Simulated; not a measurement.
**Saddle-point search, with input and output: CH4BrClMg (part 3 of 3)**

The same run, continued: CH4BrClMg; RHF/def2-SVP. The run did not end well.

Geometry of the input (Å):
```
Mg -0.4245  -0.8818  -0.6910
C  0.7668  -0.0224  0.7848
Cl -1.0881  -2.4088  -2.0906
H  -0.7097  1.2934  -0.0824
Br -1.7829  1.6234  -1.1792
H  0.3482  0.7705  1.4074
H  1.0450  -0.7520  1.4315
H  1.7845  0.3339  0.3597
```

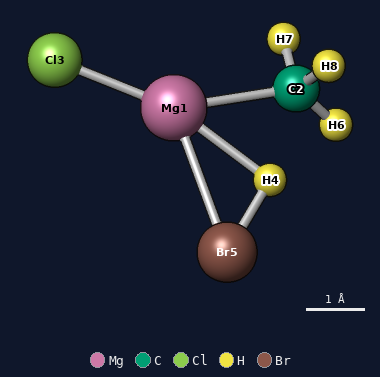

The geometry at step 30 of the log (ball-and-stick view, seen at a tilt; atoms are numbered from 1 in the order of the input).

Trajectory as extended XYZ, continued
```
8
Properties=species:S:1:pos:R:3:forces:R:3 step=20 energy=-89014.55279
Mg   -0.5618   -0.8165   -0.8094    0.0032  -0.0173  -0.0056
C     0.6622    0.1314    0.7405    0.0012   0.0057   0.0181
Cl   -1.1063   -2.6810   -1.8722   -0.0018   0.0072  -0.0005
H    -0.4230    1.1425   -0.1486   -0.0013   0.0001   0.0044
Br   -1.4756    1.7446   -1.1219   -0.0087   0.0087  -0.0066
H     0.2380    0.5274    1.6680    0.0035   0.0010  -0.0106
H     1.0870   -0.8474    1.0145    0.0036  -0.0008   0.0018
H     1.5188    0.7552    0.4692    0.0004  -0.0046  -0.0010
8
Properties=species:S:1:pos:R:3:forces:R:3 step=21 energy=-89014.55299
Mg   -0.5558   -0.8207   -0.8120    0.0042   0.0191   0.0089
C     0.6637    0.1332    0.7423   -0.0076  -0.0034  -0.0062
Cl   -1.1084   -2.6766   -1.8831    0.0009  -0.0067  -0.0039
H    -0.4295    1.1359   -0.1421    0.0008  -0.0001  -0.0022
Br   -1.4797    1.7407   -1.1200    0.0026  -0.0077   0.0073
H     0.2442    0.5430    1.6657    0.0010   0.0020  -0.0059
H     1.0801   -0.8463    1.0269   -0.0021   0.0015   0.0032
H     1.5248    0.7470    0.4624    0.0001  -0.0048  -0.0011
8
Properties=species:S:1:pos:R:3:forces:R:3 step=22 energy=-89014.55316
Mg   -0.5551   -0.8187   -0.8127   -0.0031  -0.0094  -0.0097
C     0.6634    0.1323    0.7403    0.0113   0.0015   0.0074
Cl   -1.1030   -2.6762   -1.8856    0.0024   0.0044   0.0009
H    -0.4297    1.1359   -0.1398   -0.0030   0.0002  -0.0005
Br   -1.4837    1.7398   -1.1130   -0.0043   0.0020  -0.0010
H     0.2443    0.5523    1.6591    0.0084   0.0023  -0.0005
H     1.0736   -0.8470    1.0342   -0.0102  -0.0034   0.0043
H     1.5295    0.7378    0.4575   -0.0017   0.0024  -0.0009
8
Properties=species:S:1:pos:R:3:forces:R:3 step=23 energy=-89014.55338
Mg   -0.5533   -0.8180   -0.8150    0.0058   0.0079   0.0054
C     0.6649    0.1331    0.7415   -0.0120  -0.0058  -0.0115
Cl   -1.0981   -2.6746   -1.8898    0.0014  -0.0025  -0.0030
H    -0.4368    1.1354   -0.1367    0.0042   0.0022   0.0046
Br   -1.4894    1.7385   -1.1123    0.0002  -0.0047   0.0055
H     0.2527    0.5627    1.6590    0.0012   0.0058  -0.0044
H     1.0632   -0.8495    1.0407   -0.0007   0.0028   0.0050
H     1.5361    0.7285    0.4528   -0.0002  -0.0057  -0.0017
8
Properties=species:S:1:pos:R:3:forces:R:3 step=24 energy=-89014.55357
Mg   -0.5516   -0.8178   -0.8170    0.0103   0.0197   0.0139
C     0.6652    0.1337    0.7419   -0.0093  -0.0133  -0.0241
Cl   -1.0935   -2.6735   -1.8939    0.0008  -0.0068  -0.0057
H    -0.4420    1.1352   -0.1326    0.0083   0.0001   0.0040
Br   -1.4938    1.7373   -1.1098   -0.0006  -0.0058   0.0073
H     0.2580    0.5735    1.6568    0.0045   0.0022  -0.0071
H     1.0551   -0.8506    1.0468   -0.0077   0.0035   0.0136
H     1.5418    0.7185    0.4478   -0.0063   0.0003  -0.0020
8
Properties=species:S:1:pos:R:3:forces:R:3 step=25 energy=-89014.53465
Mg   -0.5206   -0.8122   -0.8479    0.0505   0.1455   0.1015
C     0.6738    0.1403    0.7451    0.3719  -0.0527   0.1988
Cl   -1.0242   -2.6508   -1.9657    0.0056  -0.0367  -0.0235
H    -0.5191    1.1238   -0.0711    0.0700  -0.0059  -0.0069
Br   -1.5679    1.7126   -1.0620    0.0018  -0.0359   0.0425
H     0.3416    0.7499    1.6151    0.2725  -0.3871  -0.5189
H     0.9207   -0.8695    1.1619   -0.1289   0.6023  -0.0973
H     1.6350    0.5622    0.3647   -0.6434  -0.2295   0.3038
8
Properties=species:S:1:pos:R:3:forces:R:3 step=26 energy=-89014.55836
Mg   -0.5219   -0.8134   -0.8507    0.0335   0.1294   0.0884
C     0.6716    0.1364    0.7377   -0.0661  -0.0427  -0.0370
Cl   -1.0243   -2.6527   -1.9691    0.0063  -0.0309  -0.0206
H    -0.5094    1.1227   -0.0734    0.0580  -0.0326   0.0266
Br   -1.5675    1.7112   -1.0557   -0.0054  -0.0223   0.0187
H     0.3645    0.7331    1.5992   -0.1120   0.0746  -0.0030
H     0.9142   -0.8450    1.1728    0.0385  -0.0313  -0.0105
H     1.6122    0.5641    0.3794    0.0473  -0.0440  -0.0626
8
Properties=species:S:1:pos:R:3:forces:R:3 step=27 energy=-89014.56057
Mg   -0.5212   -0.8118   -0.8485    0.0272   0.1020   0.0726
C     0.6712    0.1352    0.7389   -0.0428  -0.0890  -0.0962
Cl   -1.0216   -2.6515   -1.9679    0.0050  -0.0271  -0.0209
H    -0.5060    1.1246   -0.0704    0.0230  -0.0237  -0.0111
Br   -1.5672    1.7122   -1.0504    0.0104  -0.0225   0.0340
H     0.3490    0.7384    1.5912   -0.0159   0.0384   0.0016
H     0.9214   -0.8448    1.1727   -0.0252  -0.0164   0.0422
H     1.6136    0.5539    0.3745    0.0183   0.0383  -0.0221
8
Properties=species:S:1:pos:R:3:forces:R:3 step=28 energy=-89014.56147
Mg   -0.5207   -0.8114   -0.8477    0.0186   0.0820   0.0554
C     0.6716    0.1329    0.7379   -0.0429  -0.0586  -0.0863
Cl   -1.0198   -2.6512   -1.9684    0.0048  -0.0227  -0.0192
H    -0.5021    1.1241   -0.0687    0.0063  -0.0258  -0.0176
Br   -1.5664    1.7123   -1.0450    0.0112  -0.0170   0.0312
H     0.3439    0.7419    1.5850    0.0118   0.0157  -0.0050
H     0.9200   -0.8458    1.1766   -0.0174   0.0110   0.0376
H     1.6128    0.5534    0.3704    0.0075   0.0152   0.0039
8
Properties=species:S:1:pos:R:3:forces:R:3 step=29 energy=-89014.56276
Mg   -0.5206   -0.8099   -0.8471    0.0022   0.0240   0.0102
C     0.6711    0.1282    0.7330   -0.0051  -0.0022  -0.0126
Cl   -1.0153   -2.6502   -1.9720    0.0044  -0.0085  -0.0131
H    -0.4966    1.1213   -0.0660   -0.0202  -0.0156  -0.0222
Br   -1.5672    1.7124   -1.0325    0.0076  -0.0069   0.0212
H     0.3379    0.7503    1.5696    0.0352  -0.0018  -0.0132
H     0.9164   -0.8431    1.1897   -0.0188   0.0210   0.0152
H     1.6136    0.5472    0.3653   -0.0053  -0.0100   0.0146
8
Properties=species:S:1:pos:R:3:forces:R:3 step=30 energy=-89014.56379
Mg   -0.5196   -0.8083   -0.8474   -0.0052  -0.0202  -0.0232
C     0.6715    0.1259    0.7303    0.0171   0.0231   0.0197
Cl   -1.0086   -2.6478   -1.9786    0.0059   0.0060  -0.0049
H    -0.4993    1.1161   -0.0634   -0.0080   0.0006  -0.0004
Br   -1.5720    1.7114   -1.0215   -0.0136   0.0024   0.0003
H     0.3427    0.7652    1.5559    0.0313  -0.0141  -0.0052
H     0.9059   -0.8404    1.2033   -0.0180   0.0306   0.0098
H     1.6187    0.5341    0.3615   -0.0095  -0.0284   0.0039
8
Properties=species:S:1:pos:R:3:forces:R:3 step=31 energy=-89014.56529
Mg   -0.5142   -0.8019   -0.8500   -0.0244  -0.1379  -0.0948
C     0.6751    0.1218    0.7233    0.0399   0.0145   0.1778
Cl   -0.9844   -2.6384   -2.0013    0.0099   0.0453   0.0159
H    -0.5127    1.1056   -0.0557    0.0138   0.0535   0.0581
Br   -1.5942    1.7070   -0.9919   -0.0453   0.0118  -0.0359
H     0.3650    0.8062    1.5223    0.0692   0.0071  -0.0870
H     0.8664   -0.8262    1.2539    0.0082   0.0658  -0.0943
H     1.6383    0.4822    0.3396   -0.0713  -0.0602   0.0601
8
Properties=species:S:1:pos:R:3:forces:R:3 step=32 energy=-89014.56760
Mg   -0.5116   -0.8004   -0.8524   -0.0252  -0.1528  -0.1087
C     0.6745    0.1199    0.7241    0.0811   0.0558   0.1552
Cl   -0.9720   -2.6340   -2.0143    0.0127   0.0572   0.0245
H    -0.5233    1.1013   -0.0492    0.0299   0.0648   0.0746
Br   -1.6076    1.7027   -0.9799   -0.0556   0.0114  -0.0444
H     0.3867    0.8367    1.5034    0.0369  -0.0608  -0.0612
H     0.8461   -0.8227    1.2709   -0.0126   0.0990  -0.0563
H     1.6465    0.4528    0.3375   -0.0671  -0.0745   0.0163
8
Properties=species:S:1:pos:R:3:forces:R:3 step=33 energy=-89014.57166
Mg   -0.5058   -0.7984   -0.8578   -0.0207  -0.1315  -0.0940
C     0.6746    0.1202    0.7271    0.0889   0.0966   0.0556
Cl   -0.9502   -2.6264   -2.0359    0.0164   0.0645   0.0313
H    -0.5421    1.0998   -0.0364    0.0436   0.0647   0.0789
Br   -1.6329    1.6936   -0.9645   -0.0484   0.0001  -0.0359
H     0.4273    0.8797    1.4788   -0.0020  -0.0898  -0.0407
H     0.8091   -0.8103    1.2993   -0.0207   0.0549   0.0194
H     1.6593    0.3981    0.3295   -0.0572  -0.0596  -0.0146
8
Properties=species:S:1:pos:R:3:forces:R:3 step=34 energy=-89014.56105
Mg   -0.4887   -0.7914   -0.8722   -0.0358  -0.1332  -0.1076
C     0.6780    0.1184    0.7255    0.3444   0.1420   0.4276
Cl   -0.8847   -2.6038   -2.0977    0.0235   0.1030   0.0599
H    -0.5848    1.0951    0.0049    0.0458   0.0708   0.0432
Br   -1.7007    1.6688   -0.9073   -0.0239  -0.0302  -0.0079
H     0.5233    0.9983    1.3938    0.1168  -0.6183  -0.3800
H     0.7003   -0.7717    1.4001    0.0284   0.5573  -0.2922
H     1.6965    0.2425    0.2931   -0.4991  -0.0914   0.2570
8
Properties=species:S:1:pos:R:3:forces:R:3 step=35 energy=-89014.57578
Mg   -0.4953   -0.7996   -0.8697   -0.0059   0.0340   0.0172
C     0.6764    0.1259    0.7303   -0.1409  -0.1095  -0.2041
Cl   -0.9168   -2.6160   -2.0663    0.0138   0.0221   0.0082
H    -0.5625    1.1132   -0.0061    0.0018  -0.0152  -0.0190
Br   -1.6725    1.6735   -0.9451    0.0217  -0.0248   0.0344
H     0.4886    0.9273    1.4427   -0.0563   0.1428   0.1274
H     0.7544   -0.7806    1.3392   -0.0305  -0.1050   0.1403
H     1.6670    0.3125    0.3151    0.1961   0.0555  -0.1044
8
Properties=species:S:1:pos:R:3:forces:R:3 step=36 energy=-89014.57928
Mg   -0.4948   -0.7975   -0.8701   -0.0191  -0.0279  -0.0272
C     0.6763    0.1221    0.7259    0.0078  -0.0319  -0.0123
Cl   -0.9096   -2.6130   -2.0736    0.0140   0.0399   0.0179
H    -0.5627    1.1074   -0.0048    0.0085   0.0061   0.0079
Br   -1.6769    1.6728   -0.9318   -0.0008  -0.0166   0.0090
H     0.4898    0.9408    1.4280    0.0005   0.0021  -0.0102
H     0.7425   -0.7753    1.3580   -0.0149   0.0297   0.0144
H     1.6745    0.2989    0.3085    0.0040  -0.0014   0.0005
8
Properties=species:S:1:pos:R:3:forces:R:3 step=37 energy=-89014.58086
Mg   -0.4902   -0.7964   -0.8754   -0.0232  -0.0094  -0.0180
C     0.6770    0.1201    0.7241    0.0880   0.0083   0.0631
Cl   -0.8894   -2.6055   -2.0930    0.0122   0.0355   0.0151
H    -0.5716    1.1081    0.0098   -0.0110  -0.0048  -0.0235
Br   -1.6974    1.6635   -0.9121    0.0191  -0.0247   0.0264
H     0.5176    0.9736    1.3971    0.0389  -0.1037  -0.0905
H     0.7091   -0.7575    1.3903    0.0001   0.1155  -0.0534
H     1.6841    0.2503    0.2993   -0.1243  -0.0167   0.0809
8
Properties=species:S:1:pos:R:3:forces:R:3 step=38 energy=-89014.58200
Mg   -0.4889   -0.7966   -0.8779   -0.0210   0.0057  -0.0077
C     0.6777    0.1184    0.7225    0.0414   0.0371   0.0767
Cl   -0.8820   -2.6021   -2.1011    0.0091   0.0244   0.0077
H    -0.5731    1.1077    0.0148   -0.0134  -0.0135  -0.0265
Br   -1.7050    1.6588   -0.9028    0.0188  -0.0219   0.0249
H     0.5302    0.9836    1.3827    0.0232  -0.0842  -0.0825
H     0.6949   -0.7471    1.4038    0.0221   0.0889  -0.0613
H     1.6855    0.2337    0.2981   -0.0802  -0.0364   0.0688
8
Properties=species:S:1:pos:R:3:forces:R:3 step=39 energy=-89014.58418
Mg   -0.4866   -0.7954   -0.8838   -0.0115   0.0222   0.0147
C     0.6784    0.1156    0.7178    0.0037   0.0030   0.1303
Cl   -0.8615   -2.5906   -2.1230   -0.0006  -0.0044  -0.0135
H    -0.5780    1.1063    0.0265   -0.0406  -0.0120  -0.0507
Br   -1.7270    1.6467   -0.8759    0.0256  -0.0181   0.0280
H     0.5554    1.0127    1.3387    0.0461  -0.0603  -0.0674
H     0.6668   -0.7163    1.4386   -0.0106   0.0555  -0.0651
H     1.6918    0.1772    0.3013   -0.0121   0.0140   0.0239
8
Properties=species:S:1:pos:R:3:forces:R:3 step=40 energy=-89014.58556
Mg   -0.4849   -0.7956   -0.8874    0.0057   0.0586   0.0459
C     0.6792    0.1148    0.7189    0.0621   0.0212  -0.0428
Cl   -0.8470   -2.5809   -2.1403   -0.0059  -0.0299  -0.0290
H    -0.5835    1.1026    0.0314   -0.0199  -0.0231  -0.0268
Br   -1.7455    1.6348   -0.8566    0.0060  -0.0058   0.0078
H     0.5873    1.0323    1.3083   -0.0052   0.0374   0.0107
H     0.6368   -0.6927    1.4611    0.0158  -0.0222  -0.0052
H     1.6970    0.1409    0.3049   -0.0585  -0.0362   0.0394
```

Outcome

- outcome: not converged
- wall time: 74 s (CPU time 4.2 min)
- peak memory: 0.45 GiB

What went wrong

The run did not converge: “the saddle search did not converge after 40 steps: max|allowed force component| = 6.21e-2 eV/Å (threshold 2.0e-2). At the last step the curvature along the mode is -5.443 eV/Å² (extrapolated from the last rotation, not read by a force call), negative, as on the way to a saddle point …” Its last values aren't those of a finished run.

Hardware: 4 threads of Arm Neoverse V2. The host was shared with other jobs. The program was a development build.
